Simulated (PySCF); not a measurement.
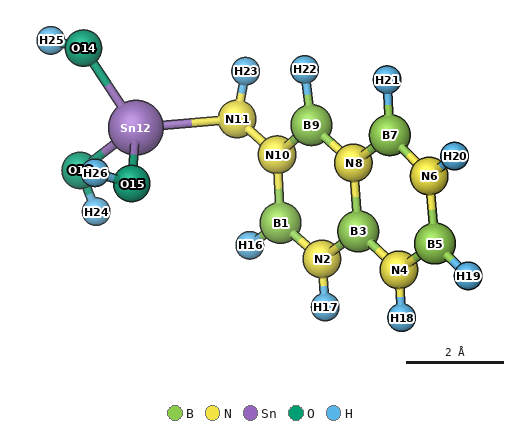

Fig. 1: The structure (ball-and-stick view, seen at a tilt; atoms are numbered from 1 in the order of the input). Sticks mark near contacts. Bond lengths as drawn: B–H 1.17 Å, B–N 1.40 to 1.44 Å, H–N 1.01 to 1.02 Å, H–O 0.96 Å, N–N 1.37 Å, N–Sn 2.17 Å and O–Sn 2.01 to 2.02 Å.

## SnB$_{5}$N$_{6}$H$_{11}$O$_{3}$: excited-state calculation

System: SnB$_{5}$N$_{6}$H$_{11}$O$_{3}$.
Method: TDDFT B3LYP/def2-SVP, vertical, gas phase, core orbitals frozen in the response (PySCF 2.14.0).

The geometry comes from this level: GFN2-xTB.

## Input
```
{"job": {"kind": "uv", "xc": "B3LYP", "basis": "def2-SVP", "nstates": 6, "ntriplets": 2, "ip": false}, "charge": 0, "multiplicity": 1}
B     -0.108516     1.383943    -1.002328
N      1.280782     1.231980    -0.935193
B      1.943313     0.565229     0.146236
N      3.357581     0.404434     0.169989
B      4.029614    -0.253311     1.224722
N      3.220734    -0.747240     2.282588
B      1.815485    -0.621957     2.322491
N      1.150686     0.048813     1.236452
B     -0.262016     0.180412     1.190616
N     -0.872170     0.872124     0.102121
N     -2.231301     1.026114     0.047906
Sn    -3.204929    -0.408818    -1.258822
O     -4.085855     0.385719    -2.878641
O     -4.684574    -1.580711    -0.552115
O     -1.773541    -1.653653    -1.936654
H     -0.657784     1.905317    -1.894364
H      1.844205     1.577186    -1.697291
H      3.895790     0.768029    -0.601771
H      5.195482    -0.380449     1.227664
H      3.676671    -1.219488     3.048135
H      1.202776    -1.049293     3.225523
H     -0.952423    -0.250447     2.037476
H     -2.614972     0.765492     0.961043
H     -3.500789     0.940751    -3.394167
H     -5.531489    -1.369271    -0.944408
H     -2.132760    -2.520905    -2.127210
```

The first line tells a small driver script what to run in PySCF; the rest is the geometry in Å.

Hardware: 1 CPU thread, shared host.

Command:
```bash
OMP_NUM_THREADS=1 python <driver script> task.json out
```

## What the program printed
```
coarse grid: 107384 points
cycle   1  E = -885.5995471380  dE = -7.453e+00  |g| = 4.962e+00  |ddm| = 1.122e+01
cycle   2  E = -440.1536819438  dE =  4.454e+02  |g| = 2.427e+01  |ddm| = 1.186e+02
cycle   3  E = -632.9512150521  dE = -1.928e+02  |g| = 1.634e+01  |ddm| = 9.314e+01
cycle   4  E = -859.2021778692  dE = -2.263e+02  |g| = 7.161e+00  |ddm| = 5.138e+01
cycle   5  E = -895.9742561608  dE = -3.677e+01  |g| = 3.034e+00  |ddm| = 2.467e+01
cycle   6  E = -898.9238502973  dE = -2.950e+00  |g| = 1.400e+00  |ddm| = 4.944e+00
cycle   7  E = -899.2123928606  dE = -2.885e-01  |g| = 7.742e-01  |ddm| = 1.518e+00
cycle   8  E = -899.3181125981  dE = -1.057e-01  |g| = 3.940e-01  |ddm| = 8.198e-01
cycle   9  E = -899.3551454763  dE = -3.703e-02  |g| = 1.927e-01  |ddm| = 4.501e-01
cycle  10  E = -899.3623303836  dE = -7.185e-03  |g| = 1.346e-01  |ddm| = 3.402e-01
cycle  11  E = -899.3662000974  dE = -3.870e-03  |g| = 2.486e-02  |ddm| = 1.414e-01
cycle  12  E = -899.3663483789  dE = -1.483e-04  |g| = 8.788e-03  |ddm| = 3.482e-02
cycle  13  E = -899.3663619489  dE = -1.357e-05  |g| = 5.061e-03  |ddm| = 1.142e-02
cycle  14  E = -899.3663677980  dE = -5.849e-06  |g| = 1.347e-03  |ddm| = 6.372e-03
final grid: 228752 points
cycle  15  E = -899.3663782980  dE =  1.231e-06  |g| = 2.737e-03  |ddm| = 4.773e-03
cycle  16  E = -899.3663710683  dE =  7.230e-06  |g| = 6.169e-03  |ddm| = 9.059e-03
cycle  17  E = -899.3663800913  dE = -9.023e-06  |g| = 2.378e-04  |ddm| = 6.181e-03
cycle  18  E = -899.3663801052  dE = -1.384e-08  |g| = 5.575e-05  |ddm| = 2.670e-04
cycle  19  E = -899.3663801058  dE = -5.884e-10  |g| = 1.564e-05  |ddm| = 5.408e-05
```

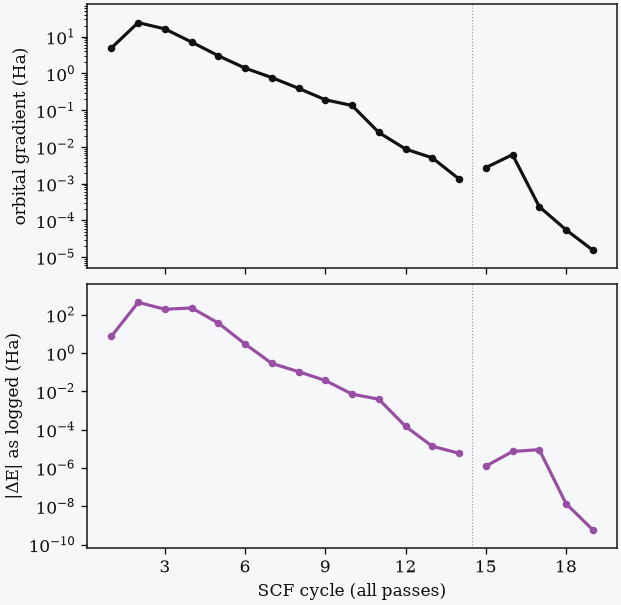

Fig. 2: Convergence of the self-consistent field: orbital gradient and size of the energy change against the SCF cycle. The dotted line marks the change from a coarse to the final integration grid. The first 14 cycles use a coarse grid, the final grid takes over at cycle 15, and the field converges after 19 cycles in all.

```
converged SCF energy = -899.3663801058

Static polarisability (au): isotropic 148.396, principal 98.244 133.569 213.375

Singlet excitations
state   eV       nm        f      main configurations
  1   3.4195    362.6   0.19391   H->L 0.97
  2   4.7398    261.6   0.00621   H-2->L 0.92
  3   4.8065    258.0   0.04573   H->L+1 0.91
  4   4.9229    251.9   0.00556   H-3->L 0.91
  5   5.0798    244.1   0.02083   H-1->L 0.94
  6   5.2162    237.7   0.06562   H-4->L 0.90

Triplet excitations (Tamm-Dancoff, eV): 2.5045 4.3887
```

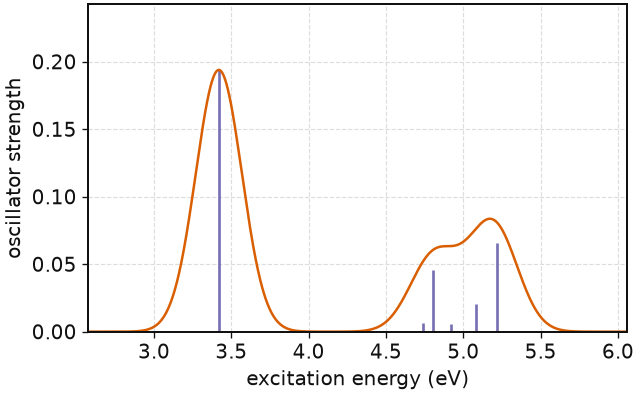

Fig. 3: Computed excitations as sticks (degenerate states added up, dark ones marked on the axis), with a Gaussian envelope of 0.35 eV full width at half maximum, scaled to the tallest. Of the 6 states the lowest lies at 3.42 eV (f = 0.194); the strongest line is at 3.42 eV, or 363 nm (f = 0.194).

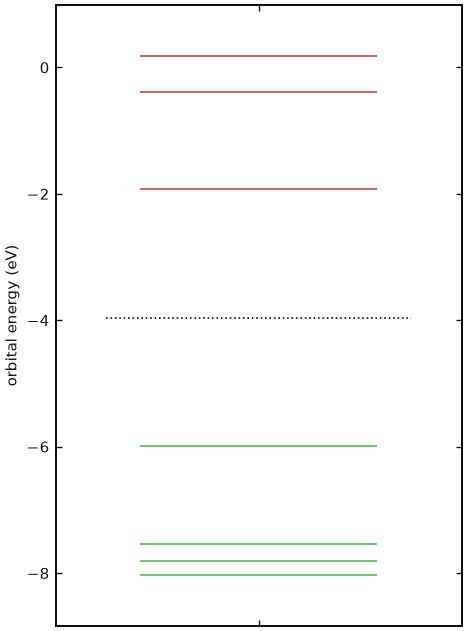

Fig. 4: Orbital energies near the frontier; the dotted line parts filled from empty levels, and levels within 0.02 eV of each other stand side by side. Highest filled −5.99 eV, lowest empty −1.92 eV, 4.07 eV apart.

## Summary

- outcome: converged
- total energy: −899.366380 hartree
- HOMO: −5.99 eV
- LUMO: −1.92 eV
- dipole moment: 2.69 D
- mean polarisability: 148.40 a.u.
- lowest singlet excitation: 3.42 eV
- wall time: 2.5 min
- peak memory: 1.4 GiB

Spin–orbit coupling is left out, which matters for the heavy atoms.

Hardware used: one thread of Intel Xeon Platinum 8488C. The machine was shared with other jobs.
